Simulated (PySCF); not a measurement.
Geometry relaxation, with input and output: CH$_{2}$O$_{2}$

System: CH$_{2}$O$_{2}$.
Method: PBE0-D3(BJ)/ma-def2-SVP geometry optimisation, gas phase (PySCF 2.14.0).

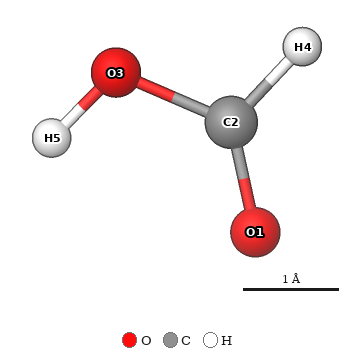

Fig. 1: The structure as given in the input (ball-and-stick view, seen at a tilt; atoms are numbered from 1 in the order of the input).

**The input**
```
{"job": {"xc": "PBE0", "basis": "ma-def2-SVP", "d3": "d3bj", "grid": 1, "kind": "geom"}, "charge": 0, "multiplicity": 1}
O     -0.683868     1.156746     0.010068
C     -0.417409    -0.005635    -0.009484
O      0.802699    -0.514964    -0.011544
H     -1.156776    -0.820506    -0.028620
H      1.472598     0.190064     0.005209
```

The first line tells a small driver script what to run in PySCF; the rest is the geometry in Å.

Run on 1 CPU thread, shared host.

Run as:
```bash
OMP_NUM_THREADS=1 python <driver script> task.json out
```

**Output**
```
step   0  E = -189.42819590  max force = 0.011438
step   1  E = -189.42857039  max force = 0.001578
step   2  E = -189.42857508  max force = 0.000175
optimisation converged
```

**Trajectory as extended XYZ (Å, eV, eV/Å), 3 frames, from step=0 to step=2**
```
5
Properties=species:S:1:pos:R:3:forces:R:3 step=0 energy=-5154.60376
O    -0.6839    1.1567    0.0101   -0.1216   0.5055   0.0084
C    -0.4174   -0.0056   -0.0095    0.0080  -0.0182   0.0007
O     0.8027   -0.5150   -0.0115    0.5882  -0.3077  -0.0044
H    -1.1568   -0.8205   -0.0286   -0.2350  -0.2131  -0.0048
H     1.4726    0.1901    0.0052   -0.2395   0.0335   0.0000
5
Properties=species:S:1:pos:R:3:forces:R:3 step=1 energy=-5154.61395
O    -0.6852    1.1471    0.0117    0.0082  -0.0315  -0.0007
C    -0.4113   -0.0190   -0.0086   -0.0069  -0.0017  -0.0008
O     0.8260   -0.5143   -0.0140   -0.0812  -0.0023   0.0002
H    -1.1545   -0.8428   -0.0258    0.0246   0.0078   0.0006
H     1.4419    0.2349    0.0016    0.0553   0.0276   0.0007
5
Properties=species:S:1:pos:R:3:forces:R:3 step=2 energy=-5154.61408
O    -0.6909    1.1451    0.0107   -0.0026  -0.0033  -0.0005
C    -0.4122   -0.0195   -0.0089    0.0014   0.0005   0.0002
O     0.8260   -0.5105   -0.0132    0.0039   0.0090   0.0005
H    -1.1504   -0.8471   -0.0262    0.0029   0.0007   0.0000
H     1.4446    0.2379    0.0026   -0.0056  -0.0069  -0.0002
```

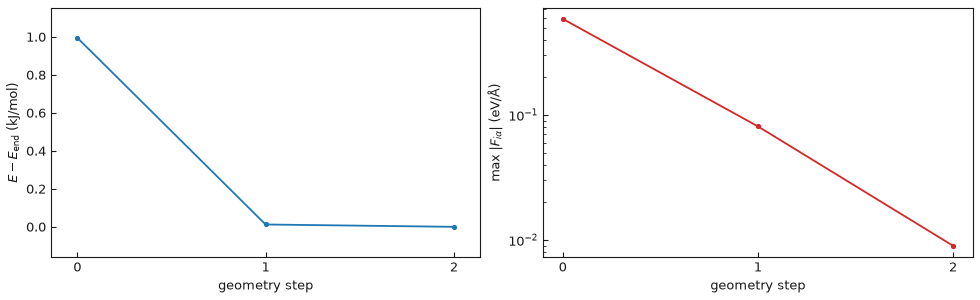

Fig. 2: Progress of the relaxation, step by step (steps are counted from 0).

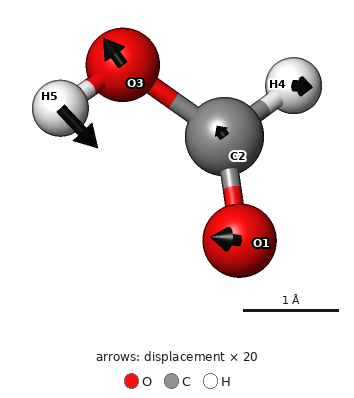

Fig. 3: The starting structure with the displacements as black arrows, magnified 20 times (ball-and-stick view, seen at a tilt). The two geometries are laid on each other by the best rigid fit. Over 2 geometry steps the energy falls by 1.00 kJ/mol. Largest force component: 0.59 eV/Å at the start, 0.009 eV/Å at the end. The largest move after the best rigid fit is that of H5, 0.029 Å. Largest moves by element: H 0.029 Å, O 0.018 Å, C 0.007 Å. Among the contacts that change: C2–O3 1.322 → 1.332 Å, C2–H4 1.100 → 1.109 Å, O1–C2 1.193 → 1.198 Å. Among the angles that change: C2–O3–H5 110.9° → 107.9°. (Atoms are counted from 1 in the order of the input.)

**Summary**

- outcome: converged
- total energy: −189.428575 hartree
- dipole moment: 1.58 D
- point group: Cs
- wall time: 2 s
- peak memory: 0.28 GiB

Hardware used: one thread of Arm Neoverse V2. The machine was shared with other jobs.
